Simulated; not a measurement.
# B2As: from a guess to a relaxed structure, part 3 of 4

Aim: relax a trial structure of B2As and see where it ends.

DFT PBE, scalar-relativistic, plane waves, PAW. The steps go on from the part before.

**6. Rough relaxation on the coarse mesh (after the kick)**

The input, input.yaml:

```yaml
crystal:
  lattice:
    - [3.1784315925, 0.0, 0.0]
    - [-1.4166861411, 4.4047103254, 0.0]
    - [-1.1281175416, -1.7414147581, 10.6073622681]
  atoms:
    - { symbol: B, position: [0.82844397, 0.4166359506, 0.3087378089] }
    - { symbol: B, position: [0.4255591968, 0.0131617935, 0.6676128079] }
    - { symbol: B, position: [0.3152722612, 0.5440888282, 0.0375795485] }
    - { symbol: B, position: [0.6442227012, 0.4953005291, 0.4624860525] }
    - { symbol: B, position: [0.7317731434, 0.0501765401, 0.3172708916] }
    - { symbol: B, position: [0.3145367088, 0.7453734844, 0.7644468748] }
    - { symbol: B, position: [0.0691770421, 0.3378139592, 0.4505371504] }
    - { symbol: B, position: [0.7449300066, 0.4260111073, 0.9754941676] }
    - { symbol: As, position: [0.4819838462, 0.940566336, 0.9544928415] }
    - { symbol: As, position: [0.8514628895, 0.9625454512, 0.5499616764] }
    - { symbol: As, position: [0.4043534161, 0.6191806808, 0.2343647294] }
    - { symbol: As, position: [0.6882848183, 0.4491453394, 0.7770154503] }
basis:
  ecutwfc: 420
kpoints:
  mp_grid: { grid: [6, 4, 2] }
hamiltonian:
  xc: pbe
scf:
  occupations: { method: gaussian, width: 0.1 }
  lower_state_search: "off"
output:
  forces: true
  stress: true
  eigenvalues: true
relax:
  adjacent_minimum: "off"
  f_tol: 0.04
  max_steps: 70
  cell: { stress_tol: 0.4 }
```

Command:

```console
$ dft run input.yaml --threads 1 --pin off --max-ram 2560MiB --backend cpu --events-out ev --progress --plain --runs-dir out
```

What it wrote:

```text
Warning: RAYON_NUM_THREADS=1 ignored (pool sized by the plan → 1); use --threads N
Engine: dft, aarch64-unknown-linux-gnu
Pseudopotentials: kind: paw
Pseudopotential: B, paw, valence charge 3, recommended cutoff 420 eV (normal), B.paw
Pseudopotential: As, paw, valence charge 15, recommended cutoff 420 eV (normal), As.paw
Functional definition: PBE
  parameter kappa = 0.804
  parameter beta = 0.06672455060314922
  exchange = pbe_x(kappa = kappa, mu = beta*pi^2/3)
  correlation = pbe_c(beta = beta)
Crystal: 12 atoms, lattice volume = 148.504 Å³
Basis set: ecut = 420 eV, 2911 PW (Γ), exchange–correlation on 48×64×150 points (8 copies of the dense FFT grid, shifted against one another)
Bands: 54, of which v1, the nominal top of the filled ones, is band 42 counted from 1 (41 counted from 0)
Symmetry: 1 space group operations
Space group: P1 (ITA 1), of the structure as read, at distance tolerance 5.3e-5 Å
k-points: 28 of 48 (time reversal used)
Non-local potential: B, projectors of the file, l = 0: 2, l = 1: 2, l = 2: 1
Non-local potential: As, projectors of the file, l = 0: 2, l = 1: 2, l = 2: 3, l = 3: 1
PAW form: soft (Blöchl's): semilocal exchange-correlation on the pseudo side does not see the compensation charge
PAW one-centre angular grid: B, 110 points (default); XC on 64 Gauss nodes
PAW one-centre angular grid: As, 590 points (default); XC on 64 Gauss nodes
Initial density: superposition of atomic densities (neutral atoms: chi_scale 0, normalization atom), corrected by the library's trained network
Initial wavefunctions: pseudopotential atomic-orbital guess
Functional: x = pbe(κ = 0.804, μ = 0.2195149727645171), c = pbe(β = 0.06672455060314922)
SCF iter   1: F=—  HF=-20666.641770 eV  |F-HF|=—  |Δ(HF+E_count)|=         —  Δρ=7.82e-3  dr2=5.20e-1  ethr=1.77e-3  ⟨swp⟩=5.6  Hψ=5925  notcnv=0  defer=48
preconditioner: auto → LDOS  [metal: Δε(μ)=0.017 eV  Ē_g=9.948 eV  σ=0.100 eV  W_gap=0.10  n_scr=40 (ndim 8)  ℏωp=20.2 eV  f_vac=0.014  D(μ)=2.25/eV (n_scr^D=10)  β→1.0]
SCF iter   2: F=—  HF=-20666.621578 eV  |F-HF|=—  |Δ(HF+E_count)|=   2.02e-2  Δρ=4.27e-3  dr2=2.42e-1  ethr=6.19e-4  ⟨swp⟩=2.1  Hψ=1955  notcnv=0  defer=142
SCF iter   3: F=—  HF=-20666.600020 eV  |F-HF|=—  |Δ(HF+E_count)|=   2.16e-2  Δρ=8.93e-4  dr2=3.49e-3  ethr=2.88e-4  ⟨swp⟩=2.0  Hψ=1749  notcnv=0  defer=142
SCF iter   4: F=—  HF=-20666.599484 eV  |F-HF|=—  |Δ(HF+E_count)|=   5.37e-4  Δρ=2.36e-4  dr2=1.52e-4  ethr=4.16e-6  ⟨swp⟩=2.0  Hψ=1881  notcnv=0  defer=142
SCF iter   5: F=—  HF=-20666.599481 eV  |F-HF|=—  |Δ(HF+E_count)|=   2.80e-6  Δρ=8.64e-5  dr2=2.29e-5  ethr=1.81e-7  ⟨swp⟩=2.0  Hψ=2266  notcnv=0  defer=142
SCF iter   6: F=—  HF=-20666.599474 eV  |F-HF|=—  |Δ(HF+E_count)|=   6.80e-6  Δρ=2.77e-5  dr2=2.08e-6  ethr=2.72e-8  ⟨swp⟩=2.0  Hψ=1924  notcnv=0  defer=135
SCF iter   7: F=—  HF=-20666.599475 eV  |F-HF|=—  |Δ(HF+E_count)|=   5.58e-7  Δρ=8.65e-6  dr2=1.63e-7  ethr=2.47e-9  ⟨swp⟩=2.0  Hψ=1870  notcnv=0  defer=135
SCF iter   8: F=-20666.599475 eV  HF=-20666.599475 eV  |F-HF|=1.66e-9  |Δ(HF+E_count)|=   6.86e-8  Δρ=2.52e-6  dr2=1.65e-8  ethr=1.19e-10  ⟨swp⟩=10.0  Hψ=6528  notcnv=0
SCF 1 converged in 8 iterations: F = -20666.599475 eV  dr2 = 1.65e-8
relax step   1: F+E_penalty+E_count = -20666.59947488 eV  Δ(F+E_penalty+E_count) = +0.000e0 eV  max|allowed force component| = 6.755e-1 eV/Å  Δτ_max = 0.0000 Å  P = +1.898 GPa  Ω = 148.504 Å³  (8 SCF iters, dr2 threshold 1.00e-7 eV, accepted)
Crystal: 12 atoms, lattice volume = 149.969 Å³
Basis set: ecut = 420 eV, 2925 PW (Γ), exchange–correlation on 48×64×150 points (8 copies of the dense FFT grid, shifted against one another)
Initial density: handed on by an earlier stage of this run
Initial wavefunctions: those handed on with the density
iter 1 solved again at ethr=5.20e-5 eV; its pass at ethr=3.10e-3 eV (dr2=4.37e-2 eV) is discarded
SCF iter   1: F=—  HF=-20666.687220 eV  |F-HF|=—  |Δ(HF+E_count)|=         —  Δρ=4.40e-3  dr2=4.35e-2  ethr=5.20e-5  ⟨swp⟩=1.5  Hψ=6816  notcnv=0
preconditioner: auto → LDOS  [metal: Δε(μ)=0.065 eV  Ē_g=9.863 eV  σ=0.100 eV  W_gap=0.35  n_scr=40 (ndim 8)  ℏωp=20.1 eV  f_vac=0.015  D(μ)=2.50/eV (n_scr^D=12)  β→1.0]
SCF iter   2: F=—  HF=-20666.684364 eV  |F-HF|=—  |Δ(HF+E_count)|=   2.86e-3  Δρ=1.88e-3  dr2=1.68e-2  ethr=5.18e-5  ⟨swp⟩=2.0  Hψ=2215  notcnv=0
SCF iter   3: F=—  HF=-20666.681051 eV  |F-HF|=—  |Δ(HF+E_count)|=   3.31e-3  Δρ=4.62e-4  dr2=1.03e-3  ethr=2.00e-5  ⟨swp⟩=2.0  Hψ=1979  notcnv=0
SCF iter   4: F=—  HF=-20666.680870 eV  |F-HF|=—  |Δ(HF+E_count)|=   1.81e-4  Δρ=1.02e-4  dr2=2.93e-5  ethr=1.23e-6  ⟨swp⟩=2.0  Hψ=2017  notcnv=0
SCF iter   5: F=—  HF=-20666.680866 eV  |F-HF|=—  |Δ(HF+E_count)|=   3.62e-6  Δρ=3.00e-5  dr2=2.24e-6  ethr=3.49e-8  ⟨swp⟩=2.0  Hψ=2687  notcnv=0
SCF iter   6: F=-20666.680866 eV  HF=-20666.680866 eV  |F-HF|=1.54e-7  |Δ(HF+E_count)|=   2.21e-7  Δρ=1.16e-5  dr2=3.67e-7  ethr=1.43e-9  ⟨swp⟩=6.0  Hψ=6846  notcnv=0
SCF 2 converged in 6 iterations: F = -20666.680866 eV  dr2 = 3.67e-7
relax step   2: F+E_penalty+E_count = -20666.68086596 eV  Δ(F+E_penalty+E_count) = -8.139e-2 eV  max|allowed force component| = 3.406e-1 eV/Å  Δτ_max = 0.0507 Å  P = +0.467 GPa  Ω = 149.969 Å³  energy of the carried Pulay correction = -1.304e-3 eV  (6 SCF iters, dr2 threshold 1.20e-6 eV, accepted)
Crystal: 12 atoms, lattice volume = 151.339 Å³
Basis set: ecut = 420 eV, 2939 PW (Γ), exchange–correlation on 48×64×150 points (8 copies of the dense FFT grid, shifted against one another)
iter 1 solved again at ethr=6.74e-5 eV; its pass at ethr=3.10e-3 eV (dr2=5.66e-2 eV) is discarded
SCF iter   1: F=—  HF=-20666.721559 eV  |F-HF|=—  |Δ(HF+E_count)|=         —  Δρ=6.17e-3  dr2=5.67e-2  ethr=6.74e-5  ⟨swp⟩=1.5  Hψ=6874  notcnv=0
preconditioner: auto → LDOS  [insulator: Δε(μ)=0.108 eV  Ē_g=9.809 eV  σ=0.100 eV  W_gap=0.55  n_scr=40 (ndim 8)  ℏωp=20.0 eV  f_vac=0.014  D(μ)=1.64/eV (n_scr^D=4)  ε∞_Penn≈5.2  β→1.0]
SCF iter   2: F=—  HF=-20666.718716 eV  |F-HF|=—  |Δ(HF+E_count)|=   2.84e-3  Δρ=2.68e-3  dr2=2.99e-2  ethr=6.74e-5  ⟨swp⟩=2.0  Hψ=2407  notcnv=0
SCF iter   3: F=—  HF=-20666.712085 eV  |F-HF|=—  |Δ(HF+E_count)|=   6.63e-3  Δρ=6.56e-4  dr2=2.04e-3  ethr=3.56e-5  ⟨swp⟩=2.0  Hψ=1974  notcnv=0
SCF iter   4: F=—  HF=-20666.711698 eV  |F-HF|=—  |Δ(HF+E_count)|=   3.86e-4  Δρ=1.93e-4  dr2=1.26e-4  ethr=2.43e-6  ⟨swp⟩=2.0  Hψ=2460  notcnv=0
SCF iter   5: F=—  HF=-20666.711667 eV  |F-HF|=—  |Δ(HF+E_count)|=   3.15e-5  Δρ=4.50e-5  dr2=2.69e-6  ethr=1.50e-7  ⟨swp⟩=2.0  Hψ=2462  notcnv=0
SCF iter   6: F=-20666.711668 eV  HF=-20666.711669 eV  |F-HF|=1.68e-7  |Δ(HF+E_count)|=   1.68e-6  Δρ=1.60e-5  dr2=7.14e-7  ethr=1.43e-9  ⟨swp⟩=6.2  Hψ=6860  notcnv=0
SCF 3 converged in 6 iterations: F = -20666.711668 eV  dr2 = 7.14e-7
relax step   3: F+E_penalty+E_count = -20666.71166844 eV  Δ(F+E_penalty+E_count) = -3.080e-2 eV  max|allowed force component| = 2.641e-1 eV/Å  Δτ_max = 0.0703 Å  P = -0.516 GPa  Ω = 151.339 Å³  energy of the carried Pulay correction = -2.512e-3 eV  (6 SCF iters, dr2 threshold 1.20e-6 eV, accepted)
[... 12 lines left out ...]
relax step   4: F+E_penalty+E_count = -20666.72003525 eV  Δ(F+E_penalty+E_count) = -8.367e-3 eV  max|allowed force component| = 2.863e-1 eV/Å  Δτ_max = 0.1039 Å  P = -0.044 GPa  Ω = 151.058 Å³  energy of the carried Pulay correction = -2.265e-3 eV  (7 SCF iters, dr2 threshold 1.20e-6 eV, accepted)
[... 11 lines left out ...]
relax step   5: F+E_penalty+E_count = -20666.70786155 eV  Δ(F+E_penalty+E_count) = +1.217e-2 eV  max|allowed force component| = 5.243e-1 eV/Å  Δτ_max = 0.0778 Å  P = +0.730 GPa  Ω = 150.382 Å³  energy of the carried Pulay correction = -1.669e-3 eV  (6 SCF iters, dr2 threshold 1.20e-6 eV, rejected (line search))
[... 13 lines left out ...]
relax step   6: F+E_penalty+E_count = -20666.73467332 eV  Δ(F+E_penalty+E_count) = -1.464e-2 eV  max|allowed force component| = 6.631e-2 eV/Å  Δτ_max = 0.0368 Å  P = -0.019 GPa  Ω = 151.070 Å³  energy of the carried Pulay correction = -2.275e-3 eV  (8 SCF iters, accepted)
[... 9 lines left out ...]
relax step   7: F+E_penalty+E_count = -20666.73525942 eV  Δ(F+E_penalty+E_count) = -5.861e-4 eV  max|allowed force component| = 2.287e-2 eV/Å  Δτ_max = 0.0084 Å  P = +0.045 GPa  Ω = 151.048 Å³  energy of the carried Pulay correction = -2.256e-3 eV  (5 SCF iters, dr2 threshold 2.75e-7 eV, accepted)
Initial wavefunctions: pseudopotential atomic-orbital guess (no wavefunctions were taken with the density)
iter 1 solved again at ethr=3.01e-8 eV; its pass at ethr=3.10e-3 eV (dr2=2.53e-5 eV) is discarded
SCF iter   1: F=—  HF=-20666.738449 eV  |F-HF|=—  |Δ(HF+E_count)|=         —  Δρ=8.22e-5  dr2=1.07e-6  ethr=3.01e-8  ⟨swp⟩=3.1  Hψ=9758  notcnv=0
preconditioner: auto → LDOS  [insulator: Δε(μ)=0.197 eV  Ē_g=9.851 eV  σ=0.100 eV  W_gap=0.74  n_scr=40 (ndim 8)  ℏωp=20.0 eV  f_vac=0.013  D(μ)=1.22/eV (n_scr^D=4)  ε∞_Penn≈5.1  β→1.0]
SCF iter   2: F=—  HF=-20666.738460 eV  |F-HF|=—  |Δ(HF+E_count)|=   1.07e-5  Δρ=7.53e-6  dr2=1.99e-7  ethr=1.28e-9  ⟨swp⟩=2.0  Hψ=2690  notcnv=0
SCF iter   3: F=—  HF=-20666.738459 eV  |F-HF|=—  |Δ(HF+E_count)|=   3.88e-8  Δρ=5.78e-6  dr2=1.42e-7  ethr=2.37e-10  ⟨swp⟩=2.0  Hψ=2690  notcnv=0
SCF iter   4: F=—  HF=-20666.738459 eV  |F-HF|=—  |Δ(HF+E_count)|=   4.10e-8  Δρ=1.99e-6  dr2=1.40e-8  ethr=1.69e-10  ⟨swp⟩=2.2  Hψ=2036  notcnv=0
SCF iter   5: F=-20666.738459 eV  HF=-20666.738459 eV  |F-HF|=1.16e-9  |Δ(HF+E_count)|=   7.57e-9  Δρ=4.63e-7  dr2=9.11e-10  ethr=9.14e-12  ⟨swp⟩=5.2  Hψ=5491  notcnv=0
SCF 8 converged in 5 iterations: F = -20666.738459 eV  dr2 = 9.11e-10
relax step   8: F+E_penalty+E_count = -20666.73845944 eV  Δ(F+E_penalty+E_count) = -3.200e-3 eV  max|allowed force component| = 2.321e-2 eV/Å  Δτ_max = 0.0000 Å  P = +0.068 GPa  Ω = 151.048 Å³  stress off target by 2.10e-1 GPa  SCF on the basis re-selected at this cell (its energy is not comparable with the rows above)  (5 SCF iters)
basis re-selected at this cell: Δ(F+E_penalty+E_count) = -3.200e-3 eV, ΔP = +0.022 GPa vs the last step (what re-selecting the basis moved, of the pressure what is left beyond the Pulay correction that the steps carried, after the strain that the cell walked since its last selection, with what the two solves' SCF thresholds leave and, on support functions, any second-order correction that the steps lacked; it is no measure of the basis error at this ecutwfc). This SCF's stress stands 2.10e-1 GPa from its target on what of the cell is left free (relax.cell.stress_tol is 4.00e-1 GPa) and its largest allowed force component is 2.32e-2 eV/Å (relax.f_tol is 4.00e-2 eV/Å): within both
SCF converged after 5 iterations
Free energy (F): -20666.738459 eV
Harris-Foulkes:  -20666.738459 eV  (|F-HF|=1.16e-9)
Internal energy: -20666.732375 eV  (E = F + TS)
E sigma→0 (E₀):  -20666.735417 eV
Entropy (-TS):   -0.006085 eV (-0.507 meV/atom)
Fermi energy:    8.989246 eV
--- Per-component energies (eV) ---
  E_band       = -923.330353
  E_kinetic    = 789.623576
  E_local      = -7889.524974  (includes V_loc(G=0)·N_el)
  E_nonlocal   = -2582.599425
  E_hartree    = 4237.591575
  E_xc         = -569.255670
  E_vxc        = -616.304703  (∫ρ·V_xc dr)
  E_paw        = -7973.479611  (= ΣΔE_a)
  E_vpaw       = 900.290512  (= ΣTr[D̂ρ^β])
  E_aug_tail   = 0.000014  (compensation charges beyond the density's cutoff)
  E_ewald      = -6679.087859
  E_smearing   = -0.006085  (= −TS)
  E_closure    = -0.000000  (closes the sum)
  Σ components = -20666.738459   (vs F -20666.738459, Δ=0.00e0)
--- Forces (eV/Å), atoms counted from 1 ---
  atom   1  B     -0.00117645     0.02321359     0.00807204
  atom   2  B     -0.00271590    -0.00293844    -0.00331597
  atom   3  B      0.00386044    -0.00307501    -0.01101183
  atom   4  B     -0.00234198    -0.00404664    -0.01208820
  atom   5  B      0.00515810    -0.00459907     0.01335433
  atom   6  B      0.00394045    -0.00246001    -0.00329423
  atom   7  B      0.00896308    -0.01028193    -0.00971469
  atom   8  B     -0.00158840    -0.01166753     0.00761515
  atom   9  As     0.00004482    -0.00547060     0.00551701
  atom  10  As     0.00527027     0.01374990     0.00577706
  atom  11  As    -0.01930530    -0.00517848    -0.00426811
  atom  12  As    -0.00010541     0.01277484     0.00335804
  max |Σ_I F_I| component: 2.06e-5 eV/Å
--- Stress (GPa, compression-positive) ---
        0.064002      -0.055542       0.048042
       -0.055541       0.135620      -0.082495
        0.048042      -0.082494       0.003184
  P = ⅓ Tr σ = 0.0676 GPa (0.676 kbar)
--- Band table (eV; the first three rows and the last of 28) ---
  k-point 0: bands = ["-26.8574", "-26.8362", "-26.8142", "-26.7846", "-26.7777", "-26.7408", "-26.6935", "-26.6630", "-26.5874", "-26.5780", "-26.5709", "-26.5608", "-26.5443", "-26.5111", "-26.5039", "-26.3377", "-26.3173", "-26.3012", "-26.2741", "-26.2641", "-5.6372", "-4.9926", "-4.2156", "-2.0097", "-1.5774", "1.4202", "1.9882", "2.1767", "2.7717", "3.9003", "4.0525", "4.3567", "5.0014", "6.1384", "6.5423", "6.8063", "7.2803", "7.7877", "8.1071", "8.1758", "8.4648", "9.0400", "9.9677", "10.7034", "11.6003", "11.8100", "13.2115", "13.4100", "13.5847", "13.9396", "14.4374", "14.5988", "14.6576", "14.9754"]
  k-point 1: bands = ["-26.8574", "-26.8362", "-26.8142", "-26.7846", "-26.7777", "-26.7408", "-26.6935", "-26.6630", "-26.5874", "-26.5780", "-26.5709", "-26.5608", "-26.5443", "-26.5111", "-26.5039", "-26.3377", "-26.3173", "-26.3012", "-26.2740", "-26.2641", "-5.4770", "-5.3319", "-3.7973", "-2.6444", "-1.1636", "1.4974", "2.0505", "2.2191", "2.8279", "3.2286", "4.0237", "5.0435", "5.2205", "5.4706", "6.4768", "6.9734", "7.2203", "7.6325", "8.0211", "8.1734", "8.8001", "9.0623", "10.5031", "10.8763", "11.5536", "11.6226", "13.1432", "13.2393", "13.4647", "13.7059", "13.8861", "14.4799", "14.6048", "15.2976"]
  k-point 2: bands = ["-26.8574", "-26.8361", "-26.8142", "-26.7846", "-26.7776", "-26.7408", "-26.6934", "-26.6630", "-26.5873", "-26.5780", "-26.5709", "-26.5608", "-26.5442", "-26.5111", "-26.5039", "-26.3377", "-26.3173", "-26.3012", "-26.2741", "-26.2641", "-5.3167", "-4.7302", "-4.0171", "-2.3044", "-2.1494", "-0.0826", "1.0554", "2.0382", "2.5345", "4.1342", "4.6136", "5.3594", "6.2171", "6.3354", "6.7220", "7.0102", "7.4227", "7.8110", "7.9609", "8.2073", "8.7235", "9.5627", "10.6257", "11.4352", "12.1783", "12.4102", "12.8892", "13.2289", "13.4624", "13.9412", "14.3531", "14.6210", "14.9705", "15.4190"]
  k-point 27: bands = ["-26.8578", "-26.8256", "-26.8114", "-26.7853", "-26.7793", "-26.7235", "-26.6986", "-26.6680", "-26.5865", "-26.5703", "-26.5702", "-26.5661", "-26.5443", "-26.5100", "-26.4970", "-26.3242", "-26.3167", "-26.3069", "-26.2735", "-26.2631", "-3.2063", "-2.6641", "-2.2215", "-1.7316", "-1.4662", "0.6838", "1.4418", "1.8356", "2.2330", "2.5032", "3.2152", "3.3316", "4.1071", "4.6489", "5.3947", "5.6319", "5.8091", "5.9628", "6.5171", "6.7364", "7.3227", "8.4234", "8.6726", "9.1660", "10.4211", "12.1252", "12.2641", "12.6972", "13.1510", "13.4611", "14.2518", "14.2763", "14.5612", "15.0807"]
--- Relaxed structure (7 steps of the walk, 6 accepted, 1 SCFs on fresh bases) ---
  F+E_penalty+E_count = -20666.73845944 eV   max|allowed force component| = 2.321e-2 eV/Å   (the final SCF, on the basis selected at the relaxed cell)
  cell:  # Å, volume = 151.0481 Å³
    - [3.1775000375509466, -0.06191581967410834, -0.019712746859852123]
    - [-1.5020746483998162, 4.494111835315408, -0.0032337993659221527]
    - [-1.1596514030991634, -1.7728203424734765, 10.659147943098304]
  atoms:
    - { symbol: B, position: [0.8341970724583062, 0.4296636134363343, 0.30823259113038354] }
    - { symbol: B, position: [0.4251542689966833, 0.004575688514931342, 0.671997426623411] }
    - { symbol: B, position: [0.3267059103762024, 0.5422933983295464, 0.03846850885351016] }
    - { symbol: B, position: [0.626651288980685, 0.49862963038345753, 0.45826963102880147] }
    - { symbol: B, position: [0.7285616544927841, 0.07231502184766711, 0.30517888525582665] }
    - { symbol: B, position: [0.3279351967672858, 0.7435995461569496, 0.7687426254421212] }
    - { symbol: B, position: [0.04414035047573442, 0.3152167498835644, 0.44572804107251696] }
    - { symbol: B, position: [0.7416668319613512, 0.4205823006139669, 0.9778029417123398] }
    - { symbol: As, position: [0.4960592713418359, 0.9398460591128852, 0.9591108693267036] }
    - { symbol: As, position: [0.8543091082827836, 0.9557878591024579, 0.551066291726137] }
    - { symbol: As, position: [0.4130558461490984, 0.6341544893801451, 0.2352323563645707] }
    - { symbol: As, position: [0.681563199917251, 0.4433356430380957, 0.7801698312636782] }
```

Wall time 3 min (1 thread of Arm Neoverse V1, shared host); peak memory 0.46 GiB.

Step by step:

| step | E - E(step 1) (eV/cell) | largest force component (eV/Å) | pressure (GPa) | volume (Å³) |
| --- | --- | --- | --- | --- |
| 1 | 0.0000 | 0.6755 | 1.90 | 148.50 |
| 2 | -0.0814 | 0.3406 | 0.47 | 149.97 |
| 3 | -0.1122 | 0.2641 | -0.52 | 151.34 |
| 4 | -0.1206 | 0.2863 | -0.04 | 151.06 |
| 5 | -0.1084 | 0.5243 | 0.73 | 150.38 |
| 6 | -0.1352 | 0.0663 | -0.02 | 151.07 |
| 7 | -0.1358 | 0.0229 | 0.05 | 151.05 |
| 8 | -0.1390 | 0.0232 | 0.07 | 151.05 |

Step 1 is the start. Step 8 repeats the geometry before it on a plane-wave basis chosen anew for that cell, so its energy need not be comparable with the rows above. Step 5 was tried and not accepted.

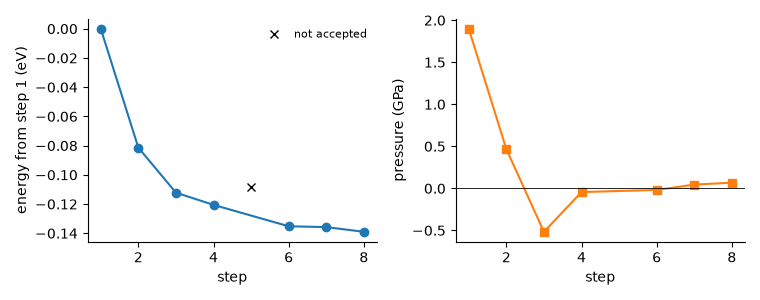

Energy and pressure along the relaxation.

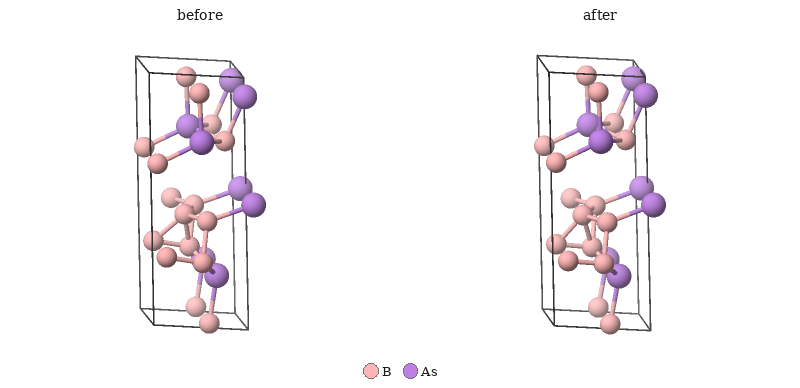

Before and after, at one scale.

|  | before | after | change |
| --- | --- | --- | --- |
| a (Å) | 3.178 | 3.178 | 0.0 % |
| b (Å) | 4.627 | 4.738 | +2.4 % |
| c (Å) | 10.808 | 10.868 | +0.5 % |
| β (°) | 95.99 | 96.29 | +0.3 % |
| γ (°) | 107.83 | 109.60 | +1.6 % |
| volume (Å³/atom) | 12.38 | 12.59 | +1.7 % |
| shortest distance (Å) | 1.644 | 1.607 | -2.2 % |
| space group (0.01 Å) | P1 | P1 | same |

(Part 3 of 4 ends here.)
